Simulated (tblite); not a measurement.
# CH2F3N (SMILES NC(F)(F)F) at GFN2-xTB

What is the vertical singlet–triplet gap of CH2F3N at GFN2-xTB? 

The results are computed with tblite 0.8.0.

### 1 Starting point

The species is CH2F3N (7 atoms), meant as a singlet with charge 0. SMILES: `NC(F)(F)F`. The shape is that of a GFN2-xTB optimisation.

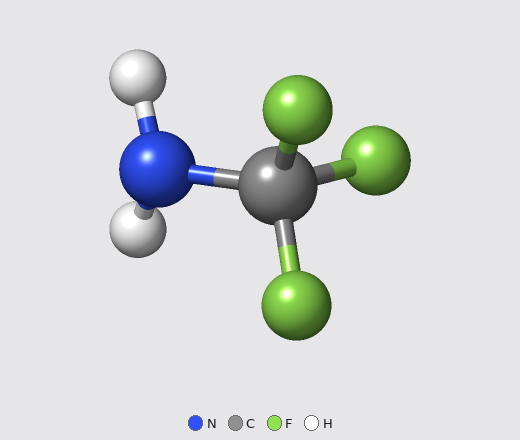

Viewed from a chosen angle; nitrogen blue, carbon grey, fluorine green, hydrogen white.

### 2 Energy and gradient at GFN2-xTB

calc.py

```python
import json
import numpy as np
from ase import Atom, Atoms
from tblite.ase import TBLite
from ase.units import Debye

mol = Atoms([
    Atom("N", (0.148450, 0.555550, 0.699420)),
    Atom("C", (0.042200, -0.396590, -0.295710)),
    Atom("F", (-0.874300, -0.114950, -1.275680)),
    Atom("F", (-0.331390, -1.579950, 0.197580)),
    Atom("F", (1.199030, -0.564400, -0.938390)),
    Atom("H", (-0.696230, 0.662450, 1.241780)),
    Atom("H", (0.512250, 1.437890, 0.371010)),
])
start = mol.get_positions()

mol.calc = TBLite(method="GFN2-xTB", accuracy=0.1, spin_polarization=1.0, verbosity=0)
print(f"E: {mol.get_potential_energy():.6f} eV")
print(f"Dipole: {np.linalg.norm(mol.get_dipole_moment()) / Debye:.4f} D")
for a, q in zip(mol, mol.get_charges()):
    print(f"{a.symbol}{a.index + 1} {q:+.4f}")
print("Forces (eV/angstrom):")
for a, F in zip(mol, mol.get_forces()):
    print(f"{a.symbol:<2} {F[0]:11.6f} {F[1]:11.6f} {F[2]:11.6f}")
json.dump(dict(energy=mol.get_potential_energy(), forces=mol.get_forces().tolist(), dipole=mol.get_dipole_moment().tolist(), charges=mol.get_charges().tolist(),
               symbols=mol.get_chemical_symbols(), start=start.tolist(), final=mol.positions.tolist()), open("results.json", "w"))
```

Run with:

```bash
$ python calc.py
```

Output:

```text
E: -552.072260 eV
Dipole: 3.3526 D
N1 -0.3450
C2 +0.5588
F3 -0.2388
F4 -0.1954
F5 -0.1947
H6 +0.2076
H7 +0.2075
Forces (eV/angstrom):
N    -0.000953    0.009049    0.008453
C    -0.034749   -0.011616   -0.003076
F     0.018066   -0.005023    0.011224
F     0.007593    0.012884   -0.009951
F     0.005805   -0.004815   -0.004788
H     0.003848   -0.003358    0.000310
H     0.000390    0.002879   -0.002173
```

Wall time 0.37 s (1 thread of Intel Xeon at 2.70GHz, shared host).

### 3 The triplet at the same level

run.py

```python
"""GFN2-xTB energy and gradient"""
import json
import numpy as np
from tblite.interface import Calculator

symbols = ["N", "C", "F", "F", "F", "H", "H"]
numbers = np.array([7, 6, 9, 9, 9, 1, 1])
positions = np.array([
    [0.148450, 0.555550, 0.699420],
    [0.042200, -0.396590, -0.295710],
    [-0.874300, -0.114950, -1.275680],
    [-0.331390, -1.579950, 0.197580],
    [1.199030, -0.564400, -0.938390],
    [-0.696230, 0.662450, 1.241780],
    [0.512250, 1.437890, 0.371010],
]) / 0.5291772  # angstrom to bohr

xtb = Calculator("GFN2-xTB", numbers, positions, charge=0, uhf=2)
xtb.set("accuracy", 0.1)
xtb.add("spin-polarization", 1.0)
result = xtb.singlepoint()

print(f"Energy: {result.get('energy') * 627.5095:.8f} kcal/mol")
eps = np.atleast_2d(result.get("orbital-energies")) * 27.211386
occ = np.atleast_2d(result.get("orbital-occupations"))
filled = occ.sum(axis=0) if eps.shape[0] == 1 else occ[0]
homo = np.nonzero(filled > 0.5)[0].max()
print(f"HOMO {eps[0, homo]:.4f} eV")
if homo + 1 < eps.shape[1]:
    print(f"LUMO {eps[0, homo + 1]:.4f} eV, gap {eps[0, homo + 1] - eps[0, homo]:.4f} eV")
mu = result.get("dipole") * 2.541746
print(f"|mu|: {np.linalg.norm(mu):.4f} D, components " + " ".join(f"{c:.4f}" for c in mu))
q = result.get("charges")
g = result.get("gradient")
print("atom     charge      dE/dx        dE/dy        dE/dz   (Eh/bohr)")
for i, s in enumerate(symbols):
    print(f"{s:<2}{i + 1:<3} {q[i]:9.4f} {g[i, 0]:12.7f} {g[i, 1]:12.7f} {g[i, 2]:12.7f}")
print(f"gradient norm {np.linalg.norm(g):.6f} Eh/bohr")
out = {k: np.asarray(result.get(k)).tolist() for k in ("energy", "gradient", "charges", "dipole", "orbital-energies", "orbital-occupations")}
out.update(symbols=symbols, positions=(positions * 0.529177210903).tolist())
json.dump(out, open("results.json", "w"))
```

Run with:

```bash
$ python run.py
```

Output:

```text
------------------------------------------------------------
  cycle        total energy    energy error   density error
------------------------------------------------------------
      1     -19.59116708738  -1.9678462E+01   2.0126365E-01
      2     -19.81454957586  -2.2338249E-01   9.3572342E-02
      3     -19.82225734060  -7.7077647E-03   5.0972131E-02
      4     -19.82411575921  -1.8584186E-03   1.3076214E-02
      5     -19.82438955165  -2.7379244E-04   4.3965119E-03
      6     -19.82442712877  -3.7577122E-05   1.9936622E-03
      7     -19.82442945804  -2.3292712E-06   6.5594875E-04
      8     -19.82443061060  -1.1525572E-06   1.7700751E-04
      9     -19.82443079847  -1.8787164E-07   6.9002754E-05
     10     -19.82443082939  -3.0921072E-08   3.3290627E-05
     11     -19.82443084109  -1.1703499E-08   2.4364700E-06
     12     -19.82443084110  -9.9120712E-12   8.2361113E-07
------------------------------------------------------------

 total:                                   0.007 sec
Energy: -12440.01868489 kcal/mol
HOMO -1.2546 eV
LUMO -0.0949 eV, gap 1.1597 eV
|mu|: 2.2658 D, components -0.2576 1.8522 1.2794
atom     charge      dE/dx        dE/dy        dE/dz   (Eh/bohr)
N 1     -0.1158   -0.0314502    0.0956978    0.0409924
C 2      0.5063   -0.0261120    0.1029829    0.0581988
F 3     -0.1542   -0.0068859   -0.0109070   -0.0187833
F 4     -0.1983    0.0274467    0.0606603    0.0007177
F 5     -0.1967   -0.0369955    0.0144400    0.0483515
H 6      0.0799    0.2187251   -0.0143481   -0.1954396
H 7      0.0788   -0.1447282   -0.2485258    0.0659626
gradient norm 0.456810 Eh/bohr
```

Run time: 0.25 s. Hardware: 1 thread of Intel Xeon at 2.70GHz, shared host.

### 4 Results

At GFN2-xTB:

| quantity | value |
| --- | --- |
| singlet: total energy | -20.28828 Eh |
| singlet: dipole moment | 3.35 D |
| singlet: largest force on an atom | 0.037 eV/Å |
| triplet: total energy | -19.82443 Eh |
| triplet: dipole moment | 2.27 D |
| triplet: HOMO energy (α spin) | -1.25 eV |
| triplet: LUMO energy (α spin) | -0.09 eV |
| triplet: largest force on an atom | 15.173 eV/Å |
| vertical energy of the triplet above the singlet | 12.622 eV |

What this shows: At this shape the triplet lies 12.62 eV (1218 kJ/mol) above the singlet. Mulliken charges (triplet) run from -0.20 on F4 to +0.51 on C2.
